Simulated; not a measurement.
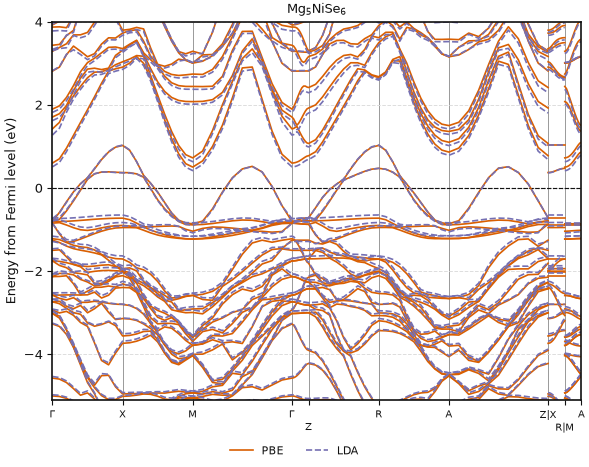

Band structures of Mg5NiSe6, space group P4/mmm (No. 123), 12 atoms in the cell, by two methods on the same cell. Each is counted from its own Fermi level.

### How do the methods compare?

Both give a metal. The 7 bands that come within 1 eV of the Fermi level differ by 0.05 eV on average and by 0.15 eV at most (at Γ).

Settings. PBE: DFT PBE, scalar-relativistic, plane waves, PAW, no spin polarisation, 10×10×4 k mesh, 420 eV cutoff. LDA: DFT LDA, scalar-relativistic, plane waves, PAW, no spin polarisation, 10×10×4 k mesh, 420 eV cutoff, Gaussian smearing of 0.1 eV.

The run has no spin polarisation, so a magnetic state may lie lower. The structure is an invented one, so it need not be a known or stable phase.

Wall-clock times with 12 atoms in the input: LDA single point, 86 s; PBE single point, 90 s. They ran on 4 threads of Arm Neoverse V2. This isn't a like-for-like benchmark. The hosts were shared, and the program was a development build.
